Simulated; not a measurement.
# Molecular dynamics of SiH5Cl (part 1 of 4)

The run: molecular dynamics of SiH5Cl. Method and program: RKS B3LYP-D4/cc-pVDZ.

It belongs to a series of runs on one base structure; here: dynamics from the highest image of the converged band. Figures and captions count atoms from 1; the log counts them from 0 in places.

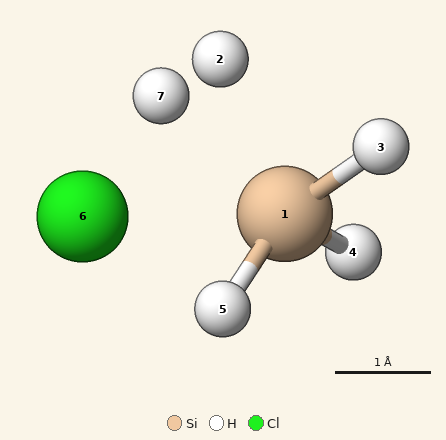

**Figure 1.** The structure as given in the input (ball-and-stick view, seen at a tilt; atoms are numbered from 1 in the order of the input). Bond lengths as drawn: H–Si 1.48 to 1.51 Å.

**Input file**
```yaml
crystal:
  periodic: [false, false, false]
  atoms:
    - { symbol: Si, position_ang: [-0.188913, 0.0, -0.06588] }
    - { symbol: H, position_ang: [0.067265, 0.0, 1.679788] }
    - { symbol: H, position_ang: [1.317534, 0.0, -0.011052] }
    - { symbol: H, position_ang: [-0.574404, 1.292616, -0.679694] }
    - { symbol: H, position_ang: [-0.574404, -1.292616, -0.679694] }
    - { symbol: Cl, position_ang: [-2.476067, 0.0, 1.057133] }
    - { symbol: H, position_ang: [-0.829711, 0.0, 1.6886] }
basis:
  gaussian: { orbitals: cc-pVDZ }
hamiltonian:
  xc: b3lyp
  dispersion: d4
md:
  timestep: 0.5
  n_steps: 200
  ensemble: nve
  temperature: 300.0
  initial_velocities: maxwell_boltzmann
  seed: 9591
```

Machine: 1 thread of Intel Xeon (Granite Rapids), 32 GiB of memory available, shared host.

Run as:
```bash
dft run input.yaml --threads 1 --pin off --max-ram 2048MiB --backend cpu --events-out ev --progress --plain --runs-dir out
```

**What the program printed**
```
Engine: dft, x86_64-unknown-linux-gnu
Functional definition: B3LYP
  parameter a0 = 0.2
  parameter ax = 0.72
  parameter ac = 0.81
  exchange = (1 - a0 - ax)*slater_x + ax*b88_x + a0*exact_x
  correlation = (1 - ac)*vwn_rpa_c + ac*lyp_c
685 factors; integrals over basis functions are off by at most 5.7e-4 eV
mean field evaluation 1: about -20480.1718 eV, gradient 1.5e1 eV
mean field evaluation 2: about -20479.8301 eV, gradient 1.8e1 eV
mean field evaluation 4: about -20480.8346 eV, gradient 3.9e-1 eV
mean field evaluation 8: about -20480.8335 eV, gradient 2.2e-3 eV
mean field -20480.83353331 eV, -752.6567499416 hartree, gradient 5.1e-5 eV, S^2 0.000000; 0 other end points of the search recorded, 0 dependent functions left out
the calculation of the forces begins
reference -20480.83375154 eV, -752.6567579613 hartree; 18, 18 occupied and 43, 43 virtual orbitals, 685 factors
md step     0: t =     0.00 fs  T =   300.0 K  F+E_penalty+E_count = -20481.01094364 eV  E_kin = 0.193890 eV  conserved = -20480.81705365 eV  (22 SCF iters)
these checks for a lower state are left out or cut short: starts, cluster_reference, orbital_swaps, neighbouring_geometries, increment
685 factors; integrals over basis functions are off by at most 5.6e-4 eV
mean field evaluation 16: about -20480.8317 eV, gradient 1.9e-2 eV
mean field -20480.83170777 eV, -752.6566828542 hartree, gradient 1.6e-5 eV, S^2 0.000000; 0 other end points of the search recorded, 0 dependent functions left out
the calculation of the forces begins
reference -20480.83192553 eV, -752.6566908566 hartree; 18, 18 occupied and 43, 43 virtual orbitals, 685 factors
md step     1: t =     0.50 fs  T =   296.6 K  F+E_penalty+E_count = -20481.00871971 eV  E_kin = 0.191676 eV  conserved = -20480.81704404 eV  (22 SCF iters, 3 dispersion substeps)
[... from here on the SCF iterations and repeated set-up lines of each step are left out, up to the last step ...]
md step     2: t =     1.00 fs  T =   286.6 K  F+E_penalty+E_count = -20481.00221555 eV  E_kin = 0.185206 eV  conserved = -20480.81700955 eV  (22 SCF iters, 3 dispersion substeps)
md step     3: t =     1.50 fs  T =   270.8 K  F+E_penalty+E_count = -20480.99196058 eV  E_kin = 0.175006 eV  conserved = -20480.81695500 eV  (22 SCF iters, 3 dispersion substeps)
md step     4: t =     2.00 fs  T =   250.5 K  F+E_penalty+E_count = -20480.97881589 eV  E_kin = 0.161928 eV  conserved = -20480.81688769 eV  (23 SCF iters, 3 dispersion substeps)
md step     5: t =     2.50 fs  T =   227.5 K  F+E_penalty+E_count = -20480.96385095 eV  E_kin = 0.147035 eV  conserved = -20480.81681612 eV  (22 SCF iters, 3 dispersion substeps)
md step     6: t =     3.00 fs  T =   203.4 K  F+E_penalty+E_count = -20480.94820642 eV  E_kin = 0.131458 eV  conserved = -20480.81674808 eV  (20 SCF iters, 3 dispersion substeps)
md step     7: t =     3.50 fs  T =   179.9 K  F+E_penalty+E_count = -20480.93296825 eV  E_kin = 0.116279 eV  conserved = -20480.81668965 eV  (20 SCF iters, 3 dispersion substeps)
md step     8: t =     4.00 fs  T =   158.5 K  F+E_penalty+E_count = -20480.91906956 eV  E_kin = 0.102425 eV  conserved = -20480.81664459 eV  (20 SCF iters, 3 dispersion substeps)
md step     9: t =     4.50 fs  T =   140.2 K  F+E_penalty+E_count = -20480.90722810 eV  E_kin = 0.090613 eV  conserved = -20480.81661485 eV  (20 SCF iters, 3 dispersion substeps)
md step    10: t =     5.00 fs  T =   125.8 K  F+E_penalty+E_count = -20480.89791558 eV  E_kin = 0.081315 eV  conserved = -20480.81660071 eV  (20 SCF iters, 3 dispersion substeps)
md step    11: t =     5.50 fs  T =   115.7 K  F+E_penalty+E_count = -20480.89135386 eV  E_kin = 0.074753 eV  conserved = -20480.81660113 eV  (21 SCF iters, 3 dispersion substeps)
md step    12: t =     6.00 fs  T =   109.7 K  F+E_penalty+E_count = -20480.88753321 eV  E_kin = 0.070919 eV  conserved = -20480.81661398 eV  (21 SCF iters, 3 dispersion substeps)
md step    13: t =     6.50 fs  T =   107.7 K  F+E_penalty+E_count = -20480.88624954 eV  E_kin = 0.069614 eV  conserved = -20480.81663581 eV  (21 SCF iters, 3 dispersion substeps)
md step    14: t =     7.00 fs  T =   109.1 K  F+E_penalty+E_count = -20480.88715968 eV  E_kin = 0.070497 eV  conserved = -20480.81666223 eV  (22 SCF iters, 3 dispersion substeps)
md step    15: t =     7.50 fs  T =   113.2 K  F+E_penalty+E_count = -20480.88984918 eV  E_kin = 0.073161 eV  conserved = -20480.81668868 eV  (20 SCF iters, 3 dispersion substeps)
md step    16: t =     8.00 fs  T =   119.4 K  F+E_penalty+E_count = -20480.89390272 eV  E_kin = 0.077192 eV  conserved = -20480.81671113 eV  (20 SCF iters, 3 dispersion substeps)
md step    17: t =     8.50 fs  T =   127.2 K  F+E_penalty+E_count = -20480.89896489 eV  E_kin = 0.082238 eV  conserved = -20480.81672694 eV  (21 SCF iters, 3 dispersion substeps)
md step    18: t =     9.00 fs  T =   136.2 K  F+E_penalty+E_count = -20480.90477903 eV  E_kin = 0.088043 eV  conserved = -20480.81673560 eV  (22 SCF iters, 3 dispersion substeps)
md step    19: t =     9.50 fs  T =   146.2 K  F+E_penalty+E_count = -20480.91119561 eV  E_kin = 0.094457 eV  conserved = -20480.81673817 eV  (22 SCF iters, 3 dispersion substeps)
md step    20: t =    10.00 fs  T =   156.9 K  F+E_penalty+E_count = -20480.91815242 eV  E_kin = 0.101415 eV  conserved = -20480.81673711 eV  (22 SCF iters, 3 dispersion substeps)
md step    21: t =    10.50 fs  T =   168.5 K  F+E_penalty+E_count = -20480.92563458 eV  E_kin = 0.108899 eV  conserved = -20480.81673546 eV  (22 SCF iters, 3 dispersion substeps)
md step    22: t =    11.00 fs  T =   180.9 K  F+E_penalty+E_count = -20480.93363036 eV  E_kin = 0.116895 eV  conserved = -20480.81673546 eV  (23 SCF iters, 3 dispersion substeps)
md step    23: t =    11.50 fs  T =   194.0 K  F+E_penalty+E_count = -20480.94209995 eV  E_kin = 0.125362 eV  conserved = -20480.81673750 eV  (23 SCF iters, 3 dispersion substeps)
md step    24: t =    12.00 fs  T =   207.7 K  F+E_penalty+E_count = -20480.95096914 eV  E_kin = 0.134229 eV  conserved = -20480.81674050 eV  (23 SCF iters, 3 dispersion substeps)
md step    25: t =    12.50 fs  T =   221.9 K  F+E_penalty+E_count = -20480.96014671 eV  E_kin = 0.143404 eV  conserved = -20480.81674303 eV  (22 SCF iters, 3 dispersion substeps)
md step    26: t =    13.00 fs  T =   236.4 K  F+E_penalty+E_count = -20480.96955113 eV  E_kin = 0.152808 eV  conserved = -20480.81674342 eV  (23 SCF iters, 3 dispersion substeps)
md step    27: t =    13.50 fs  T =   251.3 K  F+E_penalty+E_count = -20480.97913196 eV  E_kin = 0.162390 eV  conserved = -20480.81674219 eV  (23 SCF iters, 3 dispersion substeps)
md step    28: t =    14.00 fs  T =   266.3 K  F+E_penalty+E_count = -20480.98886738 eV  E_kin = 0.172127 eV  conserved = -20480.81674041 eV  (22 SCF iters, 3 dispersion substeps)
md step    29: t =    14.50 fs  T =   281.6 K  F+E_penalty+E_count = -20480.99874756 eV  E_kin = 0.182008 eV  conserved = -20480.81673950 eV  (22 SCF iters, 3 dispersion substeps)
md step    30: t =    15.00 fs  T =   297.1 K  F+E_penalty+E_count = -20481.00875925 eV  E_kin = 0.192021 eV  conserved = -20480.81673868 eV  (23 SCF iters, 3 dispersion substeps)
md step    31: t =    15.50 fs  T =   312.8 K  F+E_penalty+E_count = -20481.01889865 eV  E_kin = 0.202164 eV  conserved = -20480.81673510 eV  (23 SCF iters, 3 dispersion substeps)
md step    32: t =    16.00 fs  T =   328.8 K  F+E_penalty+E_count = -20481.02921709 eV  E_kin = 0.212492 eV  conserved = -20480.81672462 eV  (23 SCF iters, 3 dispersion substeps)
md step    33: t =    16.50 fs  T =   345.3 K  F+E_penalty+E_count = -20481.03988374 eV  E_kin = 0.223179 eV  conserved = -20480.81670424 eV  (22 SCF iters, 3 dispersion substeps)
md step    34: t =    17.00 fs  T =   362.9 K  F+E_penalty+E_count = -20481.05123082 eV  E_kin = 0.234557 eV  conserved = -20480.81667388 eV  (22 SCF iters, 3 dispersion substeps)
md step    35: t =    17.50 fs  T =   382.4 K  F+E_penalty+E_count = -20481.06375204 eV  E_kin = 0.247115 eV  conserved = -20480.81663739 eV  (23 SCF iters, 3 dispersion substeps)
md step    36: t =    18.00 fs  T =   404.5 K  F+E_penalty+E_count = -20481.07804160 eV  E_kin = 0.261440 eV  conserved = -20480.81660121 eV  (23 SCF iters, 3 dispersion substeps)
md step    37: t =    18.50 fs  T =   430.3 K  F+E_penalty+E_count = -20481.09468666 eV  E_kin = 0.278114 eV  conserved = -20480.81657278 eV  (23 SCF iters, 3 dispersion substeps)
md step    38: t =    19.00 fs  T =   460.4 K  F+E_penalty+E_count = -20481.11413959 eV  E_kin = 0.297581 eV  conserved = -20480.81655844 eV  (22 SCF iters, 3 dispersion substeps)
md step    39: t =    19.50 fs  T =   495.2 K  F+E_penalty+E_count = -20481.13660996 eV  E_kin = 0.320049 eV  conserved = -20480.81656096 eV  (23 SCF iters, 3 dispersion substeps)
md step    40: t =    20.00 fs  T =   534.5 K  F+E_penalty+E_count = -20481.16202127 eV  E_kin = 0.345443 eV  conserved = -20480.81657794 eV  (23 SCF iters, 3 dispersion substeps)
md step    41: t =    20.50 fs  T =   577.8 K  F+E_penalty+E_count = -20481.19006281 eV  E_kin = 0.373461 eV  conserved = -20480.81660181 eV  (22 SCF iters, 3 dispersion substeps)
md step    42: t =    21.00 fs  T =   624.6 K  F+E_penalty+E_count = -20481.22033049 eV  E_kin = 0.403708 eV  conserved = -20480.81662204 eV  (22 SCF iters, 3 dispersion substeps)
md step    43: t =    21.50 fs  T =   674.4 K  F+E_penalty+E_count = -20481.25250579 eV  E_kin = 0.435876 eV  conserved = -20480.81662972 eV  (22 SCF iters, 3 dispersion substeps)
md step    44: t =    22.00 fs  T =   727.0 K  F+E_penalty+E_count = -20481.28649349 eV  E_kin = 0.469871 eV  conserved = -20480.81662271 eV  (21 SCF iters, 3 dispersion substeps)
md step    45: t =    22.50 fs  T =   782.7 K  F+E_penalty+E_count = -20481.32244278 eV  E_kin = 0.505835 eV  conserved = -20480.81660800 eV  (23 SCF iters, 3 dispersion substeps)
md step    46: t =    23.00 fs  T =   841.8 K  F+E_penalty+E_count = -20481.36062976 eV  E_kin = 0.544032 eV  conserved = -20480.81659737 eV  (22 SCF iters, 3 dispersion substeps)
md step    47: t =    23.50 fs  T =   904.6 K  F+E_penalty+E_count = -20481.40126997 eV  E_kin = 0.584671 eV  conserved = -20480.81659925 eV  (23 SCF iters, 3 dispersion substeps)
md step    48: t =    24.00 fs  T =   971.3 K  F+E_penalty+E_count = -20481.44438792 eV  E_kin = 0.627776 eV  conserved = -20480.81661192 eV  (22 SCF iters, 3 dispersion substeps)
md step    49: t =    24.50 fs  T =  1041.6 K  F+E_penalty+E_count = -20481.48984055 eV  E_kin = 0.673215 eV  conserved = -20480.81662516 eV  (23 SCF iters, 3 dispersion substeps)
md step    50: t =    25.00 fs  T =  1115.3 K  F+E_penalty+E_count = -20481.53747123 eV  E_kin = 0.720842 eV  conserved = -20480.81662882 eV  (22 SCF iters, 3 dispersion substeps)
md step    51: t =    25.50 fs  T =  1192.4 K  F+E_penalty+E_count = -20481.58726566 eV  E_kin = 0.770645 eV  conserved = -20480.81662050 eV  (22 SCF iters, 3 dispersion substeps)
md step    52: t =    26.00 fs  T =  1273.1 K  F+E_penalty+E_count = -20481.63938488 eV  E_kin = 0.822776 eV  conserved = -20480.81660908 eV  (22 SCF iters, 3 dispersion substeps)
md step    53: t =    26.50 fs  T =  1357.6 K  F+E_penalty+E_count = -20481.69403666 eV  E_kin = 0.877428 eV  conserved = -20480.81660892 eV  (22 SCF iters, 3 dispersion substeps)
md step    54: t =    27.00 fs  T =  1446.1 K  F+E_penalty+E_count = -20481.75125865 eV  E_kin = 0.934626 eV  conserved = -20480.81663234 eV  (21 SCF iters, 3 dispersion substeps)
md step    55: t =    27.50 fs  T =  1538.1 K  F+E_penalty+E_count = -20481.81073183 eV  E_kin = 0.994049 eV  conserved = -20480.81668286 eV  (22 SCF iters, 3 dispersion substeps)
md step    56: t =    28.00 fs  T =  1632.3 K  F+E_penalty+E_count = -20481.87172657 eV  E_kin = 1.054974 eV  conserved = -20480.81675269 eV  (22 SCF iters, 3 dispersion substeps)
md step    57: t =    28.50 fs  T =  1727.4 K  F+E_penalty+E_count = -20481.93322163 eV  E_kin = 1.116396 eV  conserved = -20480.81682554 eV  (22 SCF iters, 3 dispersion substeps)
md step    58: t =    29.00 fs  T =  1821.6 K  F+E_penalty+E_count = -20481.99416267 eV  E_kin = 1.177279 eV  conserved = -20480.81688393 eV  (23 SCF iters, 3 dispersion substeps)
md step    59: t =    29.50 fs  T =  1913.7 K  F+E_penalty+E_count = -20482.05374849 eV  E_kin = 1.236836 eV  conserved = -20480.81691243 eV  (23 SCF iters, 3 dispersion substeps)
md step    60: t =    30.00 fs  T =  2003.3 K  F+E_penalty+E_count = -20482.11161795 eV  E_kin = 1.294702 eV  conserved = -20480.81691596 eV  (22 SCF iters, 3 dispersion substeps)
md step    61: t =    30.50 fs  T =  2090.2 K  F+E_penalty+E_count = -20482.16779414 eV  E_kin = 1.350883 eV  conserved = -20480.81691097 eV  (23 SCF iters, 3 dispersion substeps)
md step    62: t =    31.00 fs  T =  2174.7 K  F+E_penalty+E_count = -20482.22244398 eV  E_kin = 1.405529 eV  conserved = -20480.81691480 eV  (22 SCF iters, 3 dispersion substeps)
md step    63: t =    31.50 fs  T =  2257.0 K  F+E_penalty+E_count = -20482.27561267 eV  E_kin = 1.458678 eV  conserved = -20480.81693435 eV  (22 SCF iters, 3 dispersion substeps)
md step    64: t =    32.00 fs  T =  2336.6 K  F+E_penalty+E_count = -20482.32712203 eV  E_kin = 1.510161 eV  conserved = -20480.81696064 eV  (23 SCF iters, 3 dispersion substeps)
md step    65: t =    32.50 fs  T =  2413.3 K  F+E_penalty+E_count = -20482.37670119 eV  E_kin = 1.559724 eV  conserved = -20480.81697733 eV  (22 SCF iters, 3 dispersion substeps)
md step    66: t =    33.00 fs  T =  2486.8 K  F+E_penalty+E_count = -20482.42421919 eV  E_kin = 1.607243 eV  conserved = -20480.81697574 eV  (22 SCF iters, 3 dispersion substeps)
md step    67: t =    33.50 fs  T =  2557.4 K  F+E_penalty+E_count = -20482.46981893 eV  E_kin = 1.652860 eV  conserved = -20480.81695914 eV  (22 SCF iters, 3 dispersion substeps)
md step    68: t =    34.00 fs  T =  2625.6 K  F+E_penalty+E_count = -20482.51385957 eV  E_kin = 1.696917 eV  conserved = -20480.81694221 eV  (22 SCF iters, 3 dispersion substeps)
md step    69: t =    34.50 fs  T =  2691.9 K  F+E_penalty+E_count = -20482.55669210 eV  E_kin = 1.739751 eV  conserved = -20480.81694149 eV  (23 SCF iters, 3 dispersion substeps)
md step    70: t =    35.00 fs  T =  2756.4 K  F+E_penalty+E_count = -20482.59840849 eV  E_kin = 1.781444 eV  conserved = -20480.81696464 eV  (22 SCF iters, 3 dispersion substeps)
md step    71: t =    35.50 fs  T =  2818.7 K  F+E_penalty+E_count = -20482.63871610 eV  E_kin = 1.821706 eV  conserved = -20480.81700979 eV  (22 SCF iters, 3 dispersion substeps)
md step    72: t =    36.00 fs  T =  2877.8 K  F+E_penalty+E_count = -20482.67697685 eV  E_kin = 1.859914 eV  conserved = -20480.81706259 eV  (22 SCF iters, 3 dispersion substeps)
md step    73: t =    36.50 fs  T =  2932.5 K  F+E_penalty+E_count = -20482.71240586 eV  E_kin = 1.895299 eV  conserved = -20480.81710703 eV  (21 SCF iters, 3 dispersion substeps)
md step    74: t =    37.00 fs  T =  2981.9 K  F+E_penalty+E_count = -20482.74433950 eV  E_kin = 1.927211 eV  conserved = -20480.81712813 eV  (22 SCF iters, 3 dispersion substeps)
md step    75: t =    37.50 fs  T =  3025.4 K  F+E_penalty+E_count = -20482.77245988 eV  E_kin = 1.955335 eV  conserved = -20480.81712466 eV  (22 SCF iters, 3 dispersion substeps)
md step    76: t =    38.00 fs  T =  3063.1 K  F+E_penalty+E_count = -20482.79681396 eV  E_kin = 1.979706 eV  conserved = -20480.81710836 eV  (22 SCF iters, 3 dispersion substeps)
md step    77: t =    38.50 fs  T =  3095.3 K  F+E_penalty+E_count = -20482.81762149 eV  E_kin = 2.000520 eV  conserved = -20480.81710187 eV  (22 SCF iters, 3 dispersion substeps)
md step    78: t =    39.00 fs  T =  3122.2 K  F+E_penalty+E_count = -20482.83499320 eV  E_kin = 2.017883 eV  conserved = -20480.81711057 eV  (22 SCF iters, 3 dispersion substeps)
md step    79: t =    39.50 fs  T =  3143.6 K  F+E_penalty+E_count = -20482.84882190 eV  E_kin = 2.031695 eV  conserved = -20480.81712676 eV  (22 SCF iters, 3 dispersion substeps)
md step    80: t =    40.00 fs  T =  3159.2 K  F+E_penalty+E_count = -20482.85889558 eV  E_kin = 2.041761 eV  conserved = -20480.81713412 eV  (22 SCF iters, 3 dispersion substeps)
md step    81: t =    40.50 fs  T =  3168.8 K  F+E_penalty+E_count = -20482.86514080 eV  E_kin = 2.048019 eV  conserved = -20480.81712145 eV  (22 SCF iters, 3 dispersion substeps)
md step    82: t =    41.00 fs  T =  3173.0 K  F+E_penalty+E_count = -20482.86780170 eV  E_kin = 2.050712 eV  conserved = -20480.81708967 eV  (22 SCF iters, 3 dispersion substeps)
md step    83: t =    41.50 fs  T =  3172.5 K  F+E_penalty+E_count = -20482.86743192 eV  E_kin = 2.050381 eV  conserved = -20480.81705081 eV  (22 SCF iters, 3 dispersion substeps)
md step    84: t =    42.00 fs  T =  3168.3 K  F+E_penalty+E_count = -20482.86470810 eV  E_kin = 2.047687 eV  conserved = -20480.81702134 eV  (22 SCF iters, 3 dispersion substeps)
md step    85: t =    42.50 fs  T =  3161.3 K  F+E_penalty+E_count = -20482.86017411 eV  E_kin = 2.043161 eV  conserved = -20480.81701318 eV  (21 SCF iters, 3 dispersion substeps)
md step    86: t =    43.00 fs  T =  3151.8 K  F+E_penalty+E_count = -20482.85405740 eV  E_kin = 2.037030 eV  conserved = -20480.81702691 eV  (21 SCF iters, 3 dispersion substeps)
md step    87: t =    43.50 fs  T =  3139.7 K  F+E_penalty+E_count = -20482.84625531 eV  E_kin = 2.029203 eV  conserved = -20480.81705223 eV  (21 SCF iters, 3 dispersion substeps)
md step    88: t =    44.00 fs  T =  3124.6 K  F+E_penalty+E_count = -20482.83649488 eV  E_kin = 2.019423 eV  conserved = -20480.81707166 eV  (25 SCF iters, 3 dispersion substeps)
md step    89: t =    44.50 fs  T =  3106.2 K  F+E_penalty+E_count = -20482.82459699 eV  E_kin = 2.007526 eV  conserved = -20480.81707051 eV  (25 SCF iters, 3 dispersion substeps)
md step    90: t =    45.00 fs  T =  3084.7 K  F+E_penalty+E_count = -20482.81069656 eV  E_kin = 1.993652 eV  conserved = -20480.81704481 eV  (25 SCF iters, 3 dispersion substeps)
md step    91: t =    45.50 fs  T =  3060.9 K  F+E_penalty+E_count = -20482.79527865 eV  E_kin = 1.978268 eV  conserved = -20480.81701079 eV  (25 SCF iters, 3 dispersion substeps)
md step    92: t =    46.00 fs  T =  3035.7 K  F+E_penalty+E_count = -20482.77896703 eV  E_kin = 1.961977 eV  conserved = -20480.81698994 eV  (25 SCF iters, 3 dispersion substeps)
md step    93: t =    46.50 fs  T =  3009.8 K  F+E_penalty+E_count = -20482.76220799 eV  E_kin = 1.945216 eV  conserved = -20480.81699229 eV  (25 SCF iters, 3 dispersion substeps)
md step    94: t =    47.00 fs  T =  2983.2 K  F+E_penalty+E_count = -20482.74507324 eV  E_kin = 1.928054 eV  conserved = -20480.81701953 eV  (25 SCF iters, 3 dispersion substeps)
md step    95: t =    47.50 fs  T =  2955.6 K  F+E_penalty+E_count = -20482.72728762 eV  E_kin = 1.910236 eV  conserved = -20480.81705196 eV  (25 SCF iters, 3 dispersion substeps)
md step    96: t =    48.00 fs  T =  2926.5 K  F+E_penalty+E_count = -20482.70849139 eV  E_kin = 1.891419 eV  conserved = -20480.81707232 eV  (28 SCF iters, 3 dispersion substeps)
md step    97: t =    48.50 fs  T =  2895.6 K  F+E_penalty+E_count = -20482.68848820 eV  E_kin = 1.871413 eV  conserved = -20480.81707566 eV  (27 SCF iters, 3 dispersion substeps)
md step    98: t =    49.00 fs  T =  2862.8 K  F+E_penalty+E_count = -20482.66731938 eV  E_kin = 1.850244 eV  conserved = -20480.81707581 eV  (27 SCF iters, 3 dispersion substeps)
md step    99: t =    49.50 fs  T =  2828.5 K  F+E_penalty+E_count = -20482.64511522 eV  E_kin = 1.828033 eV  conserved = -20480.81708185 eV  (28 SCF iters, 3 dispersion substeps)
md step   100: t =    50.00 fs  T =  2792.5 K  F+E_penalty+E_count = -20482.62188672 eV  E_kin = 1.804777 eV  conserved = -20480.81710988 eV  (25 SCF iters, 3 dispersion substeps)
```

Time and hardware: the B3LYP-D4/cc-pVDZ dynamics run behind this (7 atoms in its input) took 3 min on one thread of Intel Xeon 6975P-C (Granite Rapids). The machine was shared with other jobs. The program was a development build.
